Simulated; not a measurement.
# AlGa2N3: a trial structure relaxed

Where does this trial cell of AlGa2N3 go when cell and atoms are let free?

Program: an electronic-structure code. Level of theory: DFT PBE, scalar-relativistic, plane waves, PAW. These are calculated values, not measurements.

### 1 The system as given

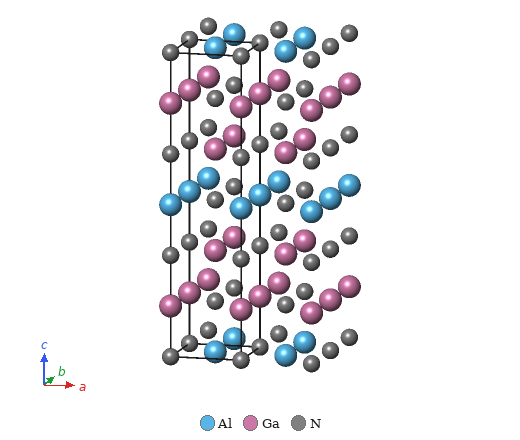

Start, viewed slightly off an axis; aluminium blue, gallium pink, nitrogen grey. 2×2×1 cells are drawn. Atoms on the faces are drawn again on the opposite ones. The cell drawn here is the conventional one.

Structure file:

```
CELL_PARAMETERS angstrom
-1.70134 1.70134 7.21815
1.70134 -1.70134 7.21815
1.70134 1.70134 -7.21815
ATOMIC_POSITIONS crystal
Al 0.50000 0.50000 0.00000
Ga 0.83333 0.83333 0.00000
Ga 0.16667 0.16667 0.00000
N 0.00000 0.00000 0.00000
N 0.66667 0.66667 0.00000
N 0.33333 0.33333 0.00000
```

The start is an ordering of an alloy on its end members' structure types: elements ordered on the sites of the AlN type, Al/Ga on Al (I4/mmm, No. 139).

### 2 The guess as it stands, on a coarse mesh

Contents of input.yaml:

```yaml
crystal:
  lattice:
    - [-1.70133527, 1.70133527, 7.21815423]
    - [1.70133527, -1.70133527, 7.21815423]
    - [1.70133527, 1.70133527, -7.21815423]
  atoms:
    - { symbol: Al, position: [0.5, 0.5, 0.0] }
    - { symbol: Ga, position: [0.83333333, 0.83333333, 0.0] }
    - { symbol: Ga, position: [0.16666667, 0.16666667, 0.0] }
    - { symbol: "N", position: [0.0, 0.0, 0.0] }
    - { symbol: "N", position: [0.66666667, 0.66666667, 0.0] }
    - { symbol: "N", position: [0.33333333, 0.33333333, 0.0] }
basis:
  ecutwfc: 420
kpoints:
  mp_grid: { grid: [8, 8, 8] }
hamiltonian:
  xc: pbe
scf:
  occupations: { method: gaussian, width: 0.1 }
  lower_state_search: "off"
output:
  forces: true
  stress: true
  eigenvalues: true
```

Command:

```sh
dft run input.yaml --threads 1 --pin off --max-ram 2560MiB --backend cpu --events-out ev --progress --plain --runs-dir out
```

Standard output (excerpt; [...] marks lines left out):

```text
Warning: RAYON_NUM_THREADS=1 ignored (pool sized by the plan → 1); use --threads N
[...]
Pseudopotentials: kind: paw
Pseudopotential: Al, paw, valence charge 3, recommended cutoff 420 eV (normal), Al.paw
Pseudopotential: Ga, paw, valence charge 13, recommended cutoff 420 eV (normal), Ga.paw
Pseudopotential: N, paw, valence charge 5, recommended cutoff 420 eV (normal), N.paw
Functional definition: PBE
[...]
Crystal: 6 atoms, lattice volume = 83.573 Å³
Basis set: ecut = 420 eV, 1649 PW (Γ), FFT grids on a1+a3, a2+a3, a3, exchange–correlation on 48×48×108 points (8 copies of the dense FFT grid, shifted against one another)
Bands: 28, of which v1, the nominal top of the filled ones, is band 22 counted from 1 (21 counted from 0)
[...]
Free energy (F): -9253.138706 eV
[...]
E sigma→0 (E₀):  -9253.135470 eV
Entropy (-TS):   -0.006472 eV (-1.079 meV/atom)
Fermi energy:    6.688497 eV
[...]
--- Forces (eV/Å), atoms counted from 1 ---
  atom   1  Al    -0.00000000     0.00000000    -0.00000000
  atom   2  Ga    -0.00000000     0.00000000    -0.05092224
  atom   3  Ga     0.00000000     0.00000000     0.05092224
  atom   4  N      0.00000000     0.00000000     0.00000000
  atom   5  N      0.00000000     0.00000000    -0.39956030
  atom   6  N     -0.00000000    -0.00000000     0.39956030
[...]
--- Stress (GPa, compression-positive) ---
      -35.270802       0.000000       0.000000
        0.000000     -35.270802       0.000000
       -0.000000       0.000000     -34.906234
  P = ⅓ Tr σ = -35.1493 GPa (-351.493 kbar)
--- Band table (eV; the first three rows and the last of 59) ---
[... band rows left out ...]
[...]
```

Run time: 16 s. Hardware: 1 thread of Intel Xeon at 2.50GHz (Skylake/Cascade Lake), shared host; peak memory 0.42 GiB.

The probe gives pressure -35.1 GPa, largest force 0.40 eV/Å, gap on this mesh none (metal). A cheap, loose relaxation comes first.

### 3 Spin check on a coarse mesh

Edit input.yaml of step 2 so:

```diff
@@ -9,5 +9,5 @@
     - { symbol: Ga, position: [0.16666667, 0.16666667, 0.0] }
-    - { symbol: "N", position: [0.0, 0.0, 0.0] }
-    - { symbol: "N", position: [0.66666667, 0.66666667, 0.0] }
-    - { symbol: "N", position: [0.33333333, 0.33333333, 0.0] }
+    - { symbol: "N", position: [0.0, 0.0, 0.0], spin: 1.0 }
+    - { symbol: "N", position: [0.66666667, 0.66666667, 0.0], spin: 1.0 }
+    - { symbol: "N", position: [0.33333333, 0.33333333, 0.0], spin: 1.0 }
 basis:
@@ -25 +25,4 @@
   eigenvalues: true
+  populations: true
+magnetization:
+  spin_polarized: true
```

Command:

```sh
dft run input.yaml --threads 1 --pin off --max-ram 2560MiB --backend cpu --events-out ev --progress --plain --runs-dir out
```

Standard output (excerpt; [...] marks lines left out):

```text
[...]
SCF converged after 19 iterations
Magnetization: 0.0000 μB (22.0000 up, 22.0000 down)
Absolute magnetization: 0.0000 μB (∫|ρ↑−ρ↓|, with the PAW one-centre terms)
Spin contamination: 0.0000 ħ² per cell (⟨S²⟩ above its minimum at these occupations)
[...]
        0.000000       0.000000     -34.905964
  P = ⅓ Tr σ = -35.1491 GPa (-351.491 kbar)
--- Band table (eV; the first three rows and the last of 118) ---
[...]
--- Löwdin populations: 6 sites ---
  site symbol       q [e]    m [muB]
     0     Al      2.0780    -0.0000
     1     Ga     12.3457    -0.0000
     2     Ga     12.3457    -0.0000
     3      N      5.7614     0.0000
     4      N      5.6696     0.0000
     5      N      5.6696     0.0000
  spilling = 0.002951 (of n_electrons = 44.000000)
```

Wall time 69 s (1 thread of Intel Xeon at 2.50GHz (Skylake/Cascade Lake), shared host); peak memory 0.51 GiB.

Per atom:

| atom | Löwdin electrons |
| --- | --- |
| Al1 | 2.08 |
| Ga2 | 12.35 |
| Ga3 | 12.35 |
| N4 | 5.76 |
| N5 | 5.67 |
| N6 | 5.67 |

The same cell is solved with trial moments on N. The largest site moment that stays is 0.00 μB and the cell's total 0.00 μB. The workflow keeps spin only above 0.25 μB on a site, so the next run goes without spin.

(Part 1 of 3 ends here.)
